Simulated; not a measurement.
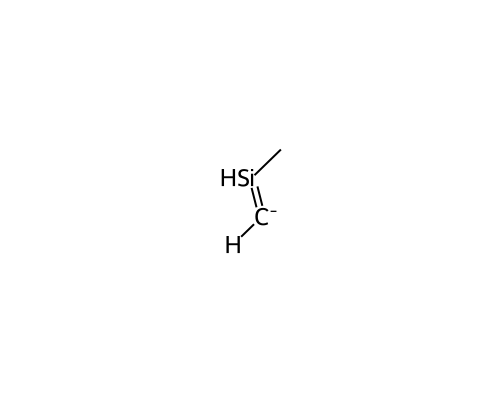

Charge −1, singlet. The computed structure is the end point of a PBE0-D4/def2-TZVPD optimisation. No frequency run is at hand to confirm it as a minimum. Properties computed with RKS PBE0-D4/def2-TZVPD.

Give the dispersion correction at this level.

−14.0 kJ/mol.

Timing: the PBE0-D4/def2-TZVPD relaxation behind this (8 atoms in its input) took 22 s of wall time on 2 threads of Arm Neoverse V2. The host was shared, so the time is rough. The program was a development build.
